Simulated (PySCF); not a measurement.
# C4H4N2: what the fields show

```json
{"atom": "N", "x (Å)": "-2.9443", "y (Å)": "-0.3882", "z (Å)": "-0.1934"}
{"atom": "C", "x (Å)": "-1.8752", "y (Å)": "0.0462", "z (Å)": "-0.1137"}
{"atom": "C", "x (Å)": "-0.5179", "y (Å)": "0.5664", "z (Å)": "-0.0148"}
{"atom": "C", "x (Å)": "0.5220", "y (Å)": "-0.5642", "z (Å)": "0.0063"}
{"atom": "C", "x (Å)": "1.8795", "y (Å)": "-0.0441", "z (Å)": "0.1042"}
{"atom": "N", "x (Å)": "2.9487", "y (Å)": "0.3899", "z (Å)": "0.1826"}
{"atom": "H", "x (Å)": "-0.3338", "y (Å)": "1.2405", "z (Å)": "-0.8659"}
{"atom": "H", "x (Å)": "-0.4384", "y (Å)": "1.1774", "z (Å)": "0.8979"}
{"atom": "H", "x (Å)": "0.3383", "y (Å)": "-1.2379", "z (Å)": "0.8577"}
{"atom": "H", "x (Å)": "0.4420", "y (Å)": "-1.1756", "z (Å)": "-0.9061"}
```

Geometry: PBE0-D3(BJ)/def2-SVP.

Level of theory: DFT single point, gas phase, functional PBE0 (PySCF 2.14.0, density-fitted response routines).

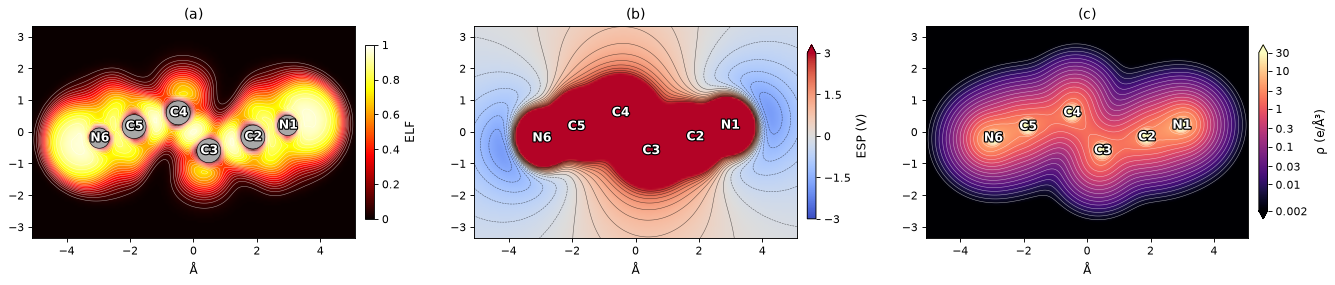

Figure 1. (a) electron localisation function; (b) electrostatic potential; (c) total electron density on the plane of atoms C2, C3 and C4. Grey discs cover the atomic cores in the ELF map.

**Interpret the plot.**

The section cuts through N and C sites.
C–N (1.16 Å): the density is about 3.6 e/Å³ at the midpoint; the ELF peaks at about 0.85 between the atoms; a short, multiple covalent bond.
C–C (1.46 Å): ρ is about 1.8 e/Å³ halfway; the ELF peaks at about 0.95 between the atoms, as expected for a covalent bond.
C–C (1.54 Å): ρ at the midpoint is about 1.6 e/Å³; the ELF peaks at about 0.95 between the atoms, as expected for a covalent bond.
The ELF also peaks beside N6 and N1, away from the bonds: lone-pair regions.
Outside the dense part of the molecule the potential is most negative (−1.8 V) near N1 and N6.

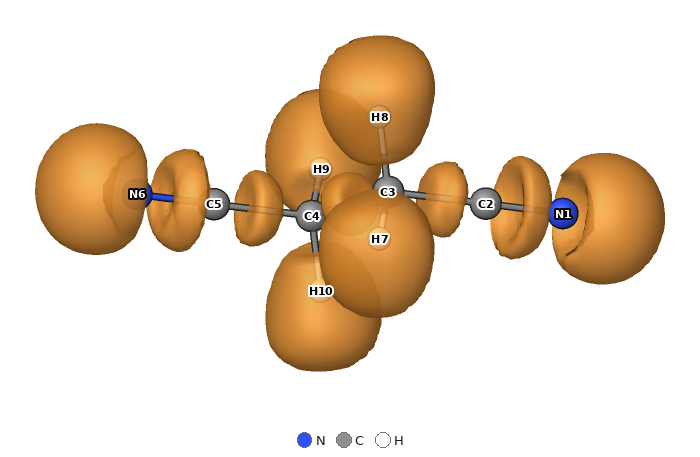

Figure 2. Isosurface of the ELF at 0.8 (orange), seen from one side. Core shells and regions of very low density are left out.

**Identify the bonds, lone pairs and shells in this picture.**

At this value the surface marks out three regions between bonded C–C atoms (shared pairs), two regions between bonded C–N atoms (shared pairs), four regions around hydrogen nuclei and two lobes on N, pointing away from the bonds (lone pairs).

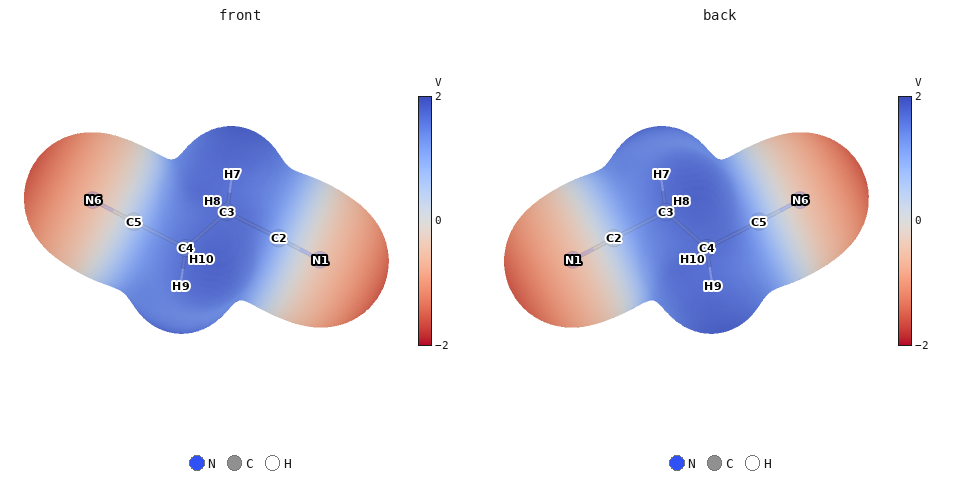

Figure 3. The molecular electrostatic potential painted on the density surface at 0.002 e/bohr³, seen from the front and from behind; the colour scale runs from red (negative) to blue (positive).

**Which sites attract a positive test charge, and which a negative one?**

A positive charge is drawn to the negative regions and a negative charge to the positive ones. The most negative region (about −1.5 V, or −35 kcal/mol for a unit charge) lies over N1 and N6, the most positive (about +1.8 V, or +42 kcal/mol for a unit charge) over H7, H8, H9 and H10.

**What dipole moment does the calculation give?**

Its dipole moment is zero.

The PySCF run behind this (10 atoms in its input) needed 9.6 s (wall time) on one thread of Arm Neoverse V2, with a peak memory of 0.64 GiB. The host was shared with other jobs.
